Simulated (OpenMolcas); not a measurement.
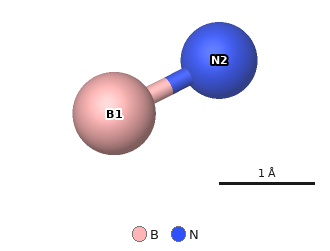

*The structure (ball-and-stick view, seen at an oblique angle; atoms are numbered from 1 in the order of the input).*

**Single-point calculation, with input and output: BN**

System: BN (boron nitride).
Method: MP2/STO-3G, RHF (OpenMolcas 26.06).

The geometry is that of the parent species in another charge or spin state. The geometry comes from this level: PBE0-D4/def2-TZVP.

**Input**
```
&GATEWAY
BASLIB=$CurrDir
COORD=mol.xyz
BASIS=STO-3G
GROUP=NoSym
&SEWARD
&SCF
THRESHOLDS=1e-10 1e-07 1e-07 1e-05
PRORBITALS=1 1
&MBPT2
FROZEN=2
```

**File mol.xyz**
```
2

B      0.000000     0.000000    -0.023520
N      0.000000     0.000000     1.291950
```

Machine: 1 thread of Arm Neoverse V1, 24 GiB of memory available, shared host.

Command:
```bash
export MOLCAS_MEM=1860
pymolcas mol.input > mol.log
```

**Output**
```
--- Start Module: gateway ---

                                              &GATEWAY

                       available to each process: 1.9 GB of memory, 1 thread

 Basis Set     1 Label: B.STO-3G
 Basis set is read from library:.
 basistype.tbl is not found

 Basis Set     2 Label: N.STO-3G
 Basis set is read from library:.
 basistype.tbl is not found

++    Symmetry information:
      ---------------------

                    Character Table for C1

                             E
                    a        1  x, y, xy, Rz, z, xz, Ry, yz, Rx, I
--

++    Basis set information:
      ----------------------

      Basis set label: B.STO-3G.........

      Electronic valence basis set:
      ------------------
      Associated Effective Charge   5.000000 au
      Associated Actual Charge      5.000000 au
      Nuclear Model: Point charge

      Shell  nPrim  nBasis  Cartesian Spherical Contaminant
         s       6       2        X
         p       3       1        X

      Basis set label: N.STO-3G.........

      Electronic valence basis set:
      ------------------
      Associated Effective Charge   7.000000 au
      Associated Actual Charge      7.000000 au
      Nuclear Model: Point charge

      Shell  nPrim  nBasis  Cartesian Spherical Contaminant
         s       6       2        X
         p       3       1        X
--

++    Molecular structure info:
      -------------------------

                    ************************************************
                    **** Cartesian Coordinates / bohr, angstrom ****
                    ************************************************

     Center  Label                x              y              z                     x              y              z
        1      B1               0.000000       0.000000      -0.044446              0.000000       0.000000      -0.023520
        2      N2               0.000000       0.000000       2.441432              0.000000       0.000000       1.291950
--

            Nuclear Potential Energy             14.07953231 au

--- Stop Module: gateway /rc=_RC_ALL_IS_WELL_ ---

--- Start Module: seward ---

                                              &SEWARD

                       available to each process: 1.9 GB of memory, 1 thread

               SEWARD will generate:
                  Multipole Moment integrals up to order  2
                  Kinetic Energy integrals
                  Nuclear Attraction integrals (point charge)
                  One-Electron Hamiltonian integrals
                  Velocity integrals
                  Orbital angular momentum around (  0.0000   0.0000   1.3473 )
                  Velocity quadrupole around (  0.0000   0.0000   1.3473 )
                  Two-Electron Repulsion integrals

                   Integrals are discarded if absolute value <: 1.00E-14
                   Integral cutoff threshold is set to       <: 1.00E-16

            Nuclear Potential Energy             14.07953231 au

      Basis set specifications :
      Symmetry species         a
      Basis functions           10

--- Stop Module: seward /rc=_RC_ALL_IS_WELL_ ---

--- Start Module: scf ---

                                                &SCF

                       available to each process: 1.9 GB of memory, 1 thread

++    Input section:
      --------------

      Header of the integral files:

      Cartesian coordinates in angstrom:
      -----------------------------------------------------
      No.  Label        X            Y            Z
      -----------------------------------------------------
       1   B1         0.00000000   0.00000000  -0.02352000
       2   N2         0.00000000   0.00000000   1.29195000
      -----------------------------------------------------
      Nuclear repulsion energy =   14.07953231
--

++    Orbital specifications:
      -----------------------

      Symmetry species               1
                                     a
      Frozen orbitals                0
      Occupied orbitals              6
      Secondary orbitals             4
      Deleted orbitals               0
      Total number of orbitals      10
      Number of basis functions     10
--

      Molecular charge                           0.000

++    Optimization specifications:
      ----------------------------

      SCF Algorithm: Conventional
      Minimized density differences are used
      Number of density matrices in core                 5
      Maximum number of NDDO SCF iterations            400
      Maximum number of HF SCF iterations              400
      Threshold for SCF energy change             1.00E-10
      Threshold for density matrix                1.00E-07
      Threshold for Fock matrix                   1.00E-07
      Threshold for linear dependence             1.00E-09
      Threshold at which DIIS is turned on        1.50E-01
      Maximum depth in the DIIS procedure                5
      Maximum depth in the BFGS Hessian update          30
      Threshold at which QNR/C2DIIS is turned on  7.50E-02
      Threshold for Norm(delta) (QNR/C2DIIS)      1.00E-05
      All orbitals punched on: SCFORB
--

      Input vectors read from INPORB
      Orbital file label: *Guess orbitals

++ Convergence information
                                   SCF        iterations: Energy and convergence statistics

Iter     Tot. SCF        One-elec.       Two-elec.     Energy      Max Dij or  Max Fij      DNorm      TNorm      AccCon     Time
         Energy          Energy          Energy        Change      Delta Norm                                                in Sec.
   1   -77.036237043  -137.151712162    46.035942808   0.00E+00    7.56E-01*   2.89E-01*    4.94E+00   2.32E+01   None         0.
   2   -74.717048056  -128.672680319    39.876099952   2.32E+00*   4.23E-01*   1.41E-01*    4.02E+00   2.13E+01   EDIIS        0.
   3   -77.693781874  -133.202962303    41.429648118  -2.98E+00*   4.12E-01*   1.40E-01*    1.77E+00   2.21E+01   EDIIS        0.
   4   -77.717223383  -135.562599625    43.765843932  -2.34E-02*   5.18E-02*   7.02E-02*    3.98E-01   2.27E+01   EDIIS        0.
   5   -77.835240394  -134.365425164    42.450652459  -1.18E-01*   2.23E-02*   1.13E-02*    1.39E-01   2.24E+01   c2DIIS       0.
   6   -77.835964228  -134.412077996    42.496581457  -7.24E-04*   8.71E-03*   4.24E-03*    3.82E-03   2.24E+01   QNRc2DIIS    0.
   7   -77.836006131  -134.364590081    42.449051640  -4.19E-05*   6.23E-03*   4.42E-03*    5.52E-03   2.24E+01   QNRc2DIIS    0.
   8   -77.836087332  -134.389802825    42.474183183  -8.12E-05*   2.42E-03*   7.90E-04*    3.16E-03   2.24E+01   QNRc2DIIS    0.
   9   -77.836094943  -134.392895449    42.477268195  -7.61E-06*   8.11E-03*   4.45E-04*    6.47E-04   2.24E+01   QNRc2DIIS    0.
  10   -77.836107111  -134.398442247    42.482802825  -1.22E-05*   1.04E-04*   1.27E-04*    3.42E-04   2.24E+01   QNRc2DIIS    0.
  11   -77.836107137  -134.398532835    42.482893387  -2.57E-08*   1.75E-05*   4.82E-06*    6.05E-05   2.24E+01   QNRc2DIIS    0.
  12   -77.836107137  -134.398523967    42.482884520  -1.00E-10*   2.59E-06    7.42E-07*    4.03E-05   2.24E+01   QNRc2DIIS    0.
  13   -77.836107137  -134.398523872    42.482884424  -2.39E-12    1.49E-07    1.03E-07*    6.39E-04   2.24E+01   QNRc2DIIS    0.
  14   -77.836107137  -134.398523553    42.482884106  -5.68E-14    3.52E-09    2.98E-09     3.94E-05   2.24E+01   QNRc2DIIS    0.

       Convergence after  14 Iterations
--

 *****************************************************************************************************************************
 *                                             SCF/KS-DFT Program, Final results                                             *
 *                                                       Final Results                                                       *
 *****************************************************************************************************************************

::    Total SCF energy                                -77.8361071367
      One-electron energy                            -134.3985235534
      Two-electron energy                              42.4828841058
      Nuclear repulsion energy                         14.0795323109
      Kinetic energy (interpolated)                    78.0546265750
      Virial theorem                                    0.9972004294
      Total spin, S(S+1)                                0.0000000000
      Total spin, S                                     0.0000000000
      Max non-diagonal density matrix element           0.0000000048
      Max non-diagonal Fock matrix element              0.0000000018

      All orbitals with orbital energies smaller than  E(LUMO)+0.5 are printed

++    Molecular orbitals:
      -------------------

      Title: SCF orbitals

      Molecular orbitals for symmetry species 1: a

          Orbital            1         2         3         4         5         6         7         8         9
          Energy          -15.3003   -7.4091   -0.9759   -0.3847   -0.3232   -0.3232    0.0579    0.3445    0.3445
          Occ. No.          2.0000    2.0000    2.0000    2.0000    2.0000    2.0000    0.0000    0.0000    0.0000

--

++    Molecular charges:
      ------------------

      Mulliken charges per centre and basis function type
      ---------------------------------------------------

                B1      N2
      1s       3.1667  3.8398
      2px      0.7218  1.2782
      2pz      0.1410  0.8525
      2py      0.7218  1.2782
      Total    4.7513  7.2487

      N-E      0.2487 -0.2487

      Total electronic charge=   12.000000

      Total            charge=   -0.000000
--

++    Molecular properties:
      ---------------------

      Charge (e):
                      =   -0.0000
      Dipole Moment (debye):
      Origin of the operator (angstrom)=    0.0000    0.0000    0.7129
                   X=  2.5860E-15               Y=  3.0730E-15               Z= -3.1155E+00           Total=  3.1155E+00
      Quadrupole Moment (debye*angstrom):
      Origin of the operator (angstrom)=    0.0000    0.0000    0.7129
                  XX= -9.9108E+00              XY= -2.6034E-16              XZ= -2.0004E-15              YY= -9.9108E+00
                  YZ= -2.1210E-15              ZZ= -6.3671E+00
      In traceless form (debye*angstrom)
                  XX= -1.7719E+00              XY= -3.9051E-16              XZ= -3.0006E-15              YY= -1.7719E+00
                  YZ= -3.1816E-15              ZZ=  3.5437E+00
--

--- Stop Module: scf /rc=_RC_ALL_IS_WELL_ ---

--- Start Module: mbpt2 ---

                                               &MBPT2

                       available to each process: 1.9 GB of memory, 1 thread

WARNING!
Default frozen orbitals as non valence orbitals is overwritten by user input.
Default values:   2

      Cartesian coordinates in angstrom:
      -----------------------------------------------------
      No.  Label        X            Y            Z
      -----------------------------------------------------
       1   B1         0.00000000   0.00000000  -0.02352000
       2   N2         0.00000000   0.00000000   1.29195000
      -----------------------------------------------------
      Nuclear repulsion energy =   14.07953231

      Contents of RUNFILE file:
      -------------------------

      Symmetry species                           1
                                                 a
      Number of basis functions                 10
      Frozen occupied orbitals                   2
      Active occupied orbitals                   4
      Active external orbitals                   4
      Deleted external orbitals                  0

      Reference numbers of frozen occupied orbitals according to the original input sequence
      symmetry species 1                        1  2

      Energies of the active occupied orbitals

      symmetry species 1                    -0.975859     -0.384671     -0.323206     -0.323206

      Energies of the active external orbitals

      symmetry species 1                     0.057902      0.344478      0.344478      0.988529

      ********************************************************************************************************
      *                                               Results                                                *
      ********************************************************************************************************

 Conventional algorithm used...

       SCF energy                           =      -77.8361071367 a.u.
       Second-order correlation energy      =       -0.2249262005 a.u.

       Total energy                         =      -78.0610333372 a.u.
       Reference weight ( Cref**2 )         =        0.84812

::    Total MBPT2 energy                              -78.0610333372

       Zeroth-order energy (E0)             =      -35.3532230309 a.u.

       Shanks-type energy S1(E)             =      -78.0622305507 a.u.

       Data processing and timing information:

       Section                                              time(sec)
                                                          CPU  Elapsed

      Input data processing                              0.04      0.03
      Transformation of integrals                        0.00      0.00
      MBPT2 calculations (BJAI)                          0.00      0.00
      Total MBPT2 calculations                           0.04      0.03

--- Stop Module: mbpt2 /rc=_RC_ALL_IS_WELL_ ---

.##################.
.# Happy landing! #.
.##################.

    Timing: Wall=1.46 User=1.10 System=0.34
```

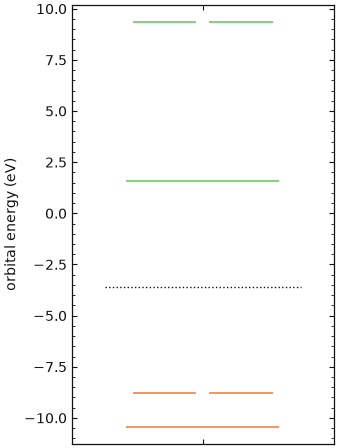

*Orbital energies near the frontier (SCF reference); the dotted line parts filled from empty levels, and levels within 0.02 eV of each other stand side by side.*

Highest filled −8.79 eV, lowest empty 1.58 eV, 10.37 eV apart.

**Results in brief**

| quantity | value |
| --- | --- |
| outcome | converged |
| total energy | −78.061033 hartree |
| SCF energy | −77.836107 hartree |
| MP2 energy | −78.061033 hartree |
| correlation energy | −0.224926 hartree |
| basis functions | 10 |
| HOMO of the SCF reference | −8.79 eV |
| LUMO of the SCF reference | 1.58 eV |
| wall time | 1.7 s |
| peak memory | 0.37 GiB |
